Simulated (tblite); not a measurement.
## Geometry relaxation, with input and output: C17H36Si13 (part 3 of 5)

Continued. System: C17H36Si13. Method: GFN2-xTB geometry optimisation, gas phase (tblite 0.8.0). 

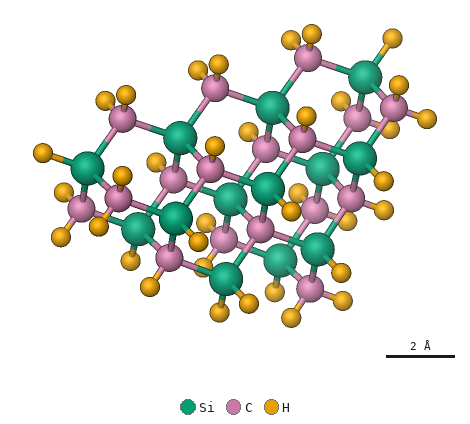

Figure 1. The geometry at step 15 of the log (ball-and-stick view, seen at a tilt).

## Trajectory as extended XYZ, continued
```
66
Properties=species:S:1:pos:R:3:forces:R:3 step=8 energy=-2100.30564
Si   -2.8809    1.2332   -0.3953   -0.0890   0.0260  -0.0100
Si   -0.6891   -0.9590   -0.3933    0.0020  -0.0280  -0.0670
Si   -2.8977   -0.9827   -2.6143    0.0190   0.0810   0.0400
Si   -0.6620    1.2493   -2.5997   -0.1020  -0.1080   0.0100
C    -1.7840    0.1439   -3.6644   -0.0330  -0.0200  -0.0400
C    -1.8045   -2.0440   -1.4925   -0.0100  -0.0090  -0.0190
C    -3.9667    0.1234   -1.5035   -0.0170   0.0190  -0.0010
Si   -0.6874    1.2406    1.8080    0.0230   0.0100   0.0720
C    -1.7764    0.1475    0.7025    0.0120   0.0400  -0.0150
Si   -0.6621    3.4455   -0.4137   -0.0780   0.0090   0.0870
C    -1.7517    2.3216   -1.4799   -0.0030   0.0010   0.0200
Si   -2.8991    3.4519    1.8205    0.0530  -0.0500  -0.0570
C    -1.7798    4.5055    0.7021   -0.0230   0.0420   0.0190
C    -1.7969    2.3440    2.8910   -0.0090   0.0200   0.0300
C    -3.9670    2.3410    0.7155   -0.0100  -0.0060  -0.0200
Si    1.5197    1.2551   -0.4062   -0.0570  -0.0550   0.0050
Si    3.7068   -0.9287   -0.4143   -0.0330  -0.1130   0.0660
Si    1.5014   -0.9394   -2.5940    0.0520   0.0260   0.1360
C     2.5726   -2.0233   -1.4772    0.0190  -0.0240   0.0190
C     0.4183    0.1499   -1.4908   -0.0250   0.0080  -0.0610
Si    1.4830   -3.1602   -0.4089    0.0950   0.0480   0.0690
C     4.7714   -2.0421    0.7033    0.0300  -0.0300   0.0150
Si    1.5052   -0.9525    1.8072   -0.0290  -0.0190   0.0400
C     2.5919    0.1393    0.6842    0.0040  -0.0270   0.0210
C     2.6103   -2.0580    2.8945    0.0180  -0.0080   0.0200
C     0.4166   -2.0535    0.6984    0.0170   0.0520  -0.0190
C     0.4056    0.1420    2.9060    0.0210  -0.0080  -0.0110
Si    3.7130   -3.1621    1.8186   -0.0350   0.0420  -0.0550
C     2.5960   -4.2240    0.7064    0.0260  -0.0250   0.0030
C     0.4012    2.3267    0.6831   -0.0210   0.0080  -0.0030
H    -3.7548   -1.8369   -3.4706   -0.0220  -0.0120  -0.0470
H     0.1877    2.1119   -3.4595   -0.0040   0.0090  -0.0520
H    -2.3959    0.7578   -4.3212   -0.0110   0.0050   0.0200
H    -1.1618   -0.4657   -4.3139   -0.0130   0.0050  -0.0010
H    -2.4097   -2.7048   -0.8774   -0.0380   0.0250  -0.0130
H    -1.1759   -2.6869   -2.1005   -0.0290  -0.0060  -0.0140
H    -4.6224   -0.4836   -0.8833    0.0110  -0.0060  -0.0380
H    -4.6153    0.7486   -2.1121   -0.0140  -0.0270  -0.0200
H    -2.4047   -0.4842    1.3296    0.0110   0.0250  -0.0090
H     0.1913    4.3063   -1.2712   -0.0150   0.0410   0.0200
H    -2.3868    2.9459   -2.1072    0.0230   0.0130  -0.0190
H    -3.7518    4.3034    2.6790   -0.0430   0.0710   0.0270
H    -2.3907    5.1594    0.0849   -0.0140   0.0070   0.0090
H    -1.1621    5.1579    1.3141   -0.0110   0.0090   0.0140
H    -2.4019    1.7198    3.5440   -0.0240   0.0530  -0.0010
H    -1.1703    2.9505    3.5394   -0.0420   0.0410   0.0270
H    -4.6206    1.7193    1.3229    0.0100   0.0410   0.0140
H    -4.6174    2.9493    0.0921   -0.0140   0.0280   0.0280
H     2.3782    2.1166   -1.2624    0.0310   0.0360   0.0000
H     4.5696   -0.0717   -1.2687    0.0270  -0.0370   0.0160
H     2.3556   -0.1025   -3.4559    0.0220   0.0000  -0.0920
H     0.6833   -1.8083   -3.4583    0.0240  -0.0470  -0.1310
H     3.2007   -2.6540   -2.1067   -0.0140   0.0230  -0.0160
H     0.6368   -4.0342   -1.2654    0.0770  -0.0510   0.0310
H     5.4243   -2.6551    0.0866    0.0080  -0.0100   0.0050
H     5.4255   -1.4245    1.3146   -0.0080  -0.0160   0.0050
H     3.2183    0.7655    1.3188    0.0060   0.0030  -0.0240
H     3.2161   -1.4306    3.5433    0.0430  -0.0490   0.0160
H     1.9858   -2.6628    3.5476    0.0490  -0.0280   0.0020
H    -0.2163   -2.6772    1.3296    0.0370   0.0020  -0.0250
H    -0.2098   -0.4728    3.5595    0.0370   0.0310  -0.0280
H     1.0234    0.7590    3.5543   -0.0190  -0.0250  -0.0020
H     4.5693   -4.0177    2.6741    0.0330  -0.0270  -0.0020
H     3.2070   -4.8732    0.0852    0.0310  -0.0320   0.0140
H     1.9777   -4.8782    1.3161    0.0230  -0.0040   0.0100
H     1.0273    2.9533    1.3170    0.0120   0.0060  -0.0210
66
Properties=species:S:1:pos:R:3:forces:R:3 step=11 energy=-2100.32335
Si   -2.8898    1.2381   -0.3976    0.0130  -0.0170   0.0150
Si   -0.6901   -0.9582   -0.4065   -0.0390  -0.0030   0.0960
Si   -2.9032   -0.9803   -2.6174   -0.0380  -0.0550  -0.0390
Si   -0.6715    1.2416   -2.6059    0.0140   0.1000  -0.0120
C    -1.7909    0.1407   -3.6721   -0.0250  -0.0070   0.0210
C    -1.8122   -2.0482   -1.4971   -0.0020   0.0440  -0.0050
C    -3.9741    0.1241   -1.5066    0.0210   0.0150  -0.0120
Si   -0.6856    1.2469    1.8162   -0.0300  -0.0230  -0.0160
C    -1.7744    0.1534    0.7001    0.0100   0.0440  -0.0350
Si   -0.6691    3.4533   -0.4059    0.0250  -0.0300  -0.0470
C    -1.7474    2.3226   -1.4787   -0.0990  -0.0210   0.0230
Si   -2.9018    3.4553    1.8215   -0.0500   0.0500   0.0460
C    -1.7854    4.5153    0.7072   -0.0080  -0.0170   0.0080
C    -1.8015    2.3520    2.9003    0.0320  -0.0040  -0.0430
C    -3.9736    2.3452    0.7164    0.0170   0.0370   0.0100
Si    1.5166    1.2515   -0.4117    0.0070   0.0330   0.0310
Si    3.7081   -0.9401   -0.4086    0.0440   0.0590   0.0160
Si    1.5080   -0.9377   -2.5910    0.0000  -0.0300  -0.1280
C     2.5731   -2.0222   -1.4761    0.0420  -0.0480   0.0450
C     0.4187    0.1521   -1.5054   -0.0710  -0.0480   0.1010
Si    1.4948   -3.1594   -0.4032   -0.0400  -0.0550   0.0140
C     4.7793   -2.0475    0.7060   -0.0220  -0.0310   0.0140
Si    1.5078   -0.9564    1.8116    0.0120   0.0220   0.0420
C     2.5933    0.1369    0.6817   -0.0590  -0.0550   0.0520
C     2.6177   -2.0635    2.9030   -0.0180   0.0180  -0.0620
C     0.4178   -2.0496    0.6926    0.0510   0.0180   0.0270
C     0.4088    0.1415    2.9098    0.0030   0.0220  -0.0280
Si    3.7164   -3.1652    1.8173    0.0430  -0.0470   0.0690
C     2.6022   -4.2330    0.7083    0.0420   0.0160   0.0210
C     0.4003    2.3288    0.6783   -0.0410  -0.0350   0.0860
H    -3.7611   -1.8403   -3.4814    0.0400   0.0630   0.0310
H     0.1823    2.1096   -3.4669   -0.0600  -0.0410  -0.0120
H    -2.4011    0.7610   -4.3220   -0.0270  -0.0040  -0.0320
H    -1.1636   -0.4659   -4.3182   -0.0360  -0.0110  -0.0330
H    -2.4214   -2.7050   -0.8801    0.0020   0.0410  -0.0280
H    -1.1830   -2.6911   -2.1044   -0.0450  -0.0180  -0.0150
H    -4.6271   -0.4890   -0.8901    0.0030   0.0110  -0.0180
H    -4.6238    0.7436   -2.1195   -0.0210  -0.0100  -0.0050
H    -2.4037   -0.4783    1.3291    0.0490   0.0370  -0.0460
H     0.1881    4.3157   -1.2666   -0.0630   0.0060   0.0640
H    -2.3799    2.9470   -2.1092    0.0180   0.0180  -0.0140
H    -3.7601    4.3174    2.6834    0.0470  -0.0330  -0.0670
H    -2.3959    5.1650    0.0860   -0.0100   0.0330   0.0300
H    -1.1637    5.1637    1.3190   -0.0380   0.0300   0.0100
H    -2.4110    1.7295    3.5505   -0.0100   0.0400   0.0020
H    -1.1787    2.9616    3.5503   -0.0490   0.0240   0.0130
H    -4.6252    1.7273    1.3298    0.0070   0.0260  -0.0050
H    -4.6251    2.9576    0.0977   -0.0090   0.0110   0.0270
H     2.3829    2.1227   -1.2591   -0.0170  -0.0200   0.0320
H     4.5754   -0.0811   -1.2638   -0.0040  -0.0700   0.0430
H     2.3547   -0.1089   -3.4711    0.0340   0.0000  -0.0420
H     0.7023   -1.8087   -3.4779    0.0550  -0.0030  -0.0330
H     3.1970   -2.6494   -2.1093    0.0340  -0.0260  -0.0480
H     0.6544   -4.0481   -1.2579    0.0910   0.0000   0.0520
H     5.4302   -2.6596    0.0869    0.0270  -0.0080   0.0190
H     5.4288   -1.4266    1.3182    0.0080  -0.0280  -0.0040
H     3.2192    0.7654    1.3149   -0.0010   0.0020  -0.0330
H     3.2283   -1.4397    3.5523    0.0080  -0.0560  -0.0100
H     1.9949   -2.6725    3.5545    0.0540  -0.0070  -0.0060
H    -0.2080   -2.6794    1.3267    0.0150   0.0380  -0.0650
H    -0.2058   -0.4707    3.5647   -0.0020  -0.0070  -0.0270
H     1.0223    0.7568    3.5626    0.0250  -0.0050  -0.0130
H     4.5778   -4.0250    2.6755   -0.0240   0.0290  -0.0570
H     3.2149   -4.8829    0.0881    0.0000  -0.0140   0.0310
H     1.9817   -4.8837    1.3203    0.0370   0.0030  -0.0130
H     1.0281    2.9542    1.3124    0.0270   0.0000  -0.0370
66
Properties=species:S:1:pos:R:3:forces:R:3 step=15 energy=-2100.34159
Si   -2.9002    1.2421   -0.3980   -0.0220   0.0180  -0.0150
Si   -0.6948   -0.9592   -0.4061    0.0430  -0.0080  -0.0010
Si   -2.9112   -0.9810   -2.6238    0.0360   0.0410   0.0060
Si   -0.6816    1.2425   -2.6087    0.0170  -0.0430   0.0450
C    -1.8009    0.1392   -3.6783    0.0140   0.0430   0.0050
C    -1.8191   -2.0453   -1.5025    0.0130   0.0170   0.0180
C    -3.9795    0.1264   -1.5127   -0.0060  -0.0080  -0.0040
Si   -0.6886    1.2508    1.8233   -0.0050   0.0240   0.0080
C    -1.7710    0.1667    0.6928   -0.0090  -0.0090   0.0090
Si   -0.6774    3.4528   -0.4002   -0.0210  -0.0230   0.0200
C    -1.7560    2.3226   -1.4761    0.0110   0.0240  -0.0330
Si   -2.9074    3.4640    1.8260    0.0300   0.0000  -0.0300
C    -1.7920    4.5233    0.7126    0.0110  -0.0090  -0.0160
C    -1.8044    2.3613    2.9046   -0.0310   0.0160  -0.0020
C    -3.9778    2.3552    0.7194    0.0000   0.0010   0.0080
Si    1.5104    1.2478   -0.4102   -0.0280  -0.0370   0.0110
Si    3.7114   -0.9475   -0.3981   -0.0320  -0.0240  -0.0220
Si    1.5149   -0.9398   -2.6005   -0.0060   0.0120   0.0200
C     2.5796   -2.0265   -1.4740   -0.0090   0.0230  -0.0670
C     0.4121    0.1468   -1.5098    0.0490  -0.0100  -0.0210
Si    1.5068   -3.1629   -0.3938    0.0460   0.0220  -0.0280
C     4.7855   -2.0581    0.7114    0.0020   0.0160  -0.0040
Si    1.5116   -0.9575    1.8219    0.0040   0.0020  -0.0070
C     2.5877    0.1293    0.6848    0.0200   0.0300  -0.0280
C     2.6250   -2.0691    2.9041    0.0180  -0.0260   0.0040
C     0.4280   -2.0420    0.6894    0.0070  -0.0270   0.0040
C     0.4112    0.1447    2.9111   -0.0160   0.0010   0.0170
Si    3.7245   -3.1728    1.8228    0.0160   0.0020  -0.0170
C     2.6154   -4.2398    0.7143   -0.0050   0.0050   0.0080
C     0.3945    2.3271    0.6834    0.0210   0.0070  -0.0260
H    -3.7628   -1.8340   -3.4890   -0.0290  -0.0050  -0.0150
H     0.1654    2.1009   -3.4786   -0.0230   0.0090  -0.0280
H    -2.4116    0.7619   -4.3275   -0.0100  -0.0260  -0.0130
H    -1.1743   -0.4672   -4.3272   -0.0470   0.0160  -0.0010
H    -2.4346   -2.6967   -0.8872   -0.0060   0.0180   0.0060
H    -1.1988   -2.6971   -2.1108   -0.0160   0.0130   0.0100
H    -4.6304   -0.4924   -0.8998   -0.0040   0.0140   0.0120
H    -4.6354    0.7376   -2.1280    0.0050   0.0150   0.0130
H    -2.3957   -0.4663    1.3214   -0.0230  -0.0140   0.0110
H     0.1728    4.3273   -1.2498   -0.0220   0.0150   0.0180
H    -2.3727    2.9532   -2.1144   -0.0470   0.0260  -0.0010
H    -3.7621    4.3279    2.6774   -0.0170   0.0150   0.0070
H    -2.4031    5.1757    0.0934    0.0060  -0.0010   0.0220
H    -1.1729    5.1742    1.3257   -0.0240  -0.0020  -0.0090
H    -2.4219    1.7470    3.5556    0.0020  -0.0050  -0.0120
H    -1.1955    2.9777    3.5619    0.0030  -0.0030  -0.0280
H    -4.6279    1.7400    1.3366   -0.0030  -0.0010   0.0000
H    -4.6342    2.9694    0.1076    0.0080   0.0060   0.0020
H     2.3831    2.1239   -1.2479   -0.0330  -0.0350   0.0340
H     4.5830   -0.1028   -1.2515    0.0480   0.0110  -0.0060
H     2.3597   -0.1165   -3.4933    0.0170  -0.0040   0.0320
H     0.7319   -1.8110   -3.5058    0.0080  -0.0230  -0.0070
H     3.1997   -2.6491   -2.1180    0.0280  -0.0150   0.0260
H     0.6881   -4.0654   -1.2416   -0.0150  -0.0470  -0.0170
H     5.4401   -2.6663    0.0915   -0.0030  -0.0040   0.0240
H     5.4335   -1.4346    1.3223    0.0180  -0.0230   0.0120
H     3.2189    0.7650    1.3050   -0.0080   0.0070   0.0100
H     3.2431   -1.4584    3.5581    0.0030   0.0100  -0.0220
H     2.0133   -2.6848    3.5590   -0.0100  -0.0080  -0.0120
H    -0.1989   -2.6761    1.3143   -0.0350  -0.0060   0.0160
H    -0.2026   -0.4701    3.5636   -0.0220  -0.0120  -0.0030
H     1.0265    0.7546    3.5673    0.0120   0.0170  -0.0180
H     4.5853   -4.0300    2.6694    0.0460  -0.0410   0.0400
H     3.2248   -4.8949    0.0964    0.0100   0.0130   0.0130
H     1.9926   -4.8892    1.3241    0.0140  -0.0100   0.0180
H     1.0338    2.9554    1.3022    0.0020   0.0010   0.0090
66
Properties=species:S:1:pos:R:3:forces:R:3 step=17 energy=-2100.34497
Si   -2.9024    1.2439   -0.3991   -0.0160   0.0090  -0.0130
Si   -0.6926   -0.9597   -0.4038    0.0230  -0.0070  -0.0290
Si   -2.9102   -0.9793   -2.6253    0.0090   0.0370   0.0210
Si   -0.6807    1.2417   -2.6055   -0.0210  -0.0340  -0.0100
C    -1.8014    0.1428   -3.6783   -0.0120   0.0010  -0.0090
C    -1.8191   -2.0425   -1.5018    0.0000   0.0080   0.0060
C    -3.9805    0.1262   -1.5143   -0.0060   0.0170   0.0190
Si   -0.6904    1.2532    1.8239    0.0140   0.0050   0.0230
C    -1.7711    0.1684    0.6919   -0.0070  -0.0070   0.0030
Si   -0.6796    3.4500   -0.3990   -0.0180   0.0220   0.0160
C    -1.7580    2.3245   -1.4785   -0.0060   0.0050  -0.0080
Si   -2.9071    3.4668    1.8255    0.0020  -0.0190  -0.0330
C    -1.7920    4.5232    0.7121   -0.0070   0.0140   0.0040
C    -1.8071    2.3640    2.9042   -0.0030  -0.0040   0.0020
C    -3.9783    2.3577    0.7209   -0.0050  -0.0210  -0.0200
Si    1.5076    1.2449   -0.4084   -0.0170  -0.0240   0.0020
Si    3.7101   -0.9486   -0.3984    0.0090  -0.0290  -0.0180
Si    1.5149   -0.9401   -2.6040    0.0210   0.0070   0.0280
C     2.5803   -2.0257   -1.4794    0.0130  -0.0150   0.0020
C     0.4146    0.1441   -1.5104   -0.0020   0.0000  -0.0140
Si    1.5113   -3.1629   -0.3951    0.0170   0.0020  -0.0100
C     4.7862   -2.0587    0.7120    0.0050   0.0100  -0.0030
Si    1.5133   -0.9570    1.8231   -0.0120  -0.0150   0.0040
C     2.5875    0.1302    0.6834    0.0200  -0.0220   0.0130
C     2.6274   -2.0720    2.9035   -0.0010   0.0010   0.0000
C     0.4308   -2.0434    0.6897   -0.0040  -0.0170   0.0010
C     0.4101    0.1459    2.9124    0.0060  -0.0150  -0.0150
Si    3.7283   -3.1751    1.8239    0.0120  -0.0030  -0.0100
C     2.6177   -4.2402    0.7163   -0.0040  -0.0020  -0.0050
C     0.3950    2.3269    0.6833   -0.0070   0.0030   0.0010
H    -3.7643   -1.8318   -3.4902   -0.0150   0.0000  -0.0070
H     0.1591    2.0990   -3.4823   -0.0020   0.0180  -0.0240
H    -2.4148    0.7599   -4.3302   -0.0040   0.0090   0.0090
H    -1.1805   -0.4664   -4.3293   -0.0080   0.0130   0.0020
H    -2.4371   -2.6931   -0.8881   -0.0060   0.0200   0.0160
H    -1.2031   -2.6971   -2.1113    0.0050   0.0140   0.0120
H    -4.6313   -0.4916   -0.9002   -0.0010   0.0090   0.0060
H    -4.6371    0.7382   -2.1283    0.0080   0.0100   0.0090
H    -2.3956   -0.4650    1.3203   -0.0250  -0.0120   0.0110
H     0.1670    4.3300   -1.2442   -0.0020   0.0210  -0.0020
H    -2.3755    2.9567   -2.1154   -0.0240   0.0080   0.0010
H    -3.7623    4.3294    2.6751   -0.0290   0.0320   0.0220
H    -2.4040    5.1779    0.0969   -0.0010  -0.0090  -0.0110
H    -1.1769    5.1761    1.3262    0.0110  -0.0080  -0.0020
H    -2.4236    1.7496    3.5553   -0.0080  -0.0090  -0.0090
H    -1.1984    2.9804    3.5613    0.0130   0.0030  -0.0190
H    -4.6285    1.7419    1.3376    0.0020   0.0030   0.0020
H    -4.6350    2.9720    0.1095    0.0080   0.0050   0.0020
H     2.3794    2.1200   -1.2422   -0.0030  -0.0020  -0.0010
H     4.5878   -0.1067   -1.2490    0.0400   0.0140  -0.0070
H     2.3621   -0.1185   -3.4936    0.0270   0.0170   0.0170
H     0.7387   -1.8126   -3.5101   -0.0230  -0.0390  -0.0260
H     3.2035   -2.6511   -2.1179    0.0190   0.0000   0.0110
H     0.6936   -4.0717   -1.2394   -0.0090  -0.0290  -0.0120
H     5.4419   -2.6680    0.0945   -0.0090  -0.0010   0.0050
H     5.4360   -1.4381    1.3241    0.0060  -0.0050   0.0060
H     3.2181    0.7655    1.3038    0.0040   0.0170   0.0110
H     3.2457   -1.4610    3.5567    0.0060   0.0140  -0.0100
H     2.0158   -2.6876    3.5585   -0.0110  -0.0050  -0.0110
H    -0.2006   -2.6754    1.3127   -0.0090  -0.0120   0.0150
H    -0.2045   -0.4717    3.5628    0.0040   0.0180  -0.0020
H     1.0291    0.7560    3.5662   -0.0230  -0.0040  -0.0140
H     4.5895   -4.0333    2.6706    0.0370  -0.0300   0.0310
H     3.2272   -4.8956    0.0993    0.0150   0.0090   0.0030
H     1.9960   -4.8908    1.3261    0.0060   0.0030   0.0120
H     1.0353    2.9556    1.3008   -0.0030  -0.0010   0.0060
```

Time and hardware: the GFN2-xTB geometry optimisation behind this (66 atoms in its input) needed 8.1 s of wall time on 4 threads of Intel Xeon 6975P-C, with a peak memory of 0.14 GiB. The host was shared, so the time is rough.
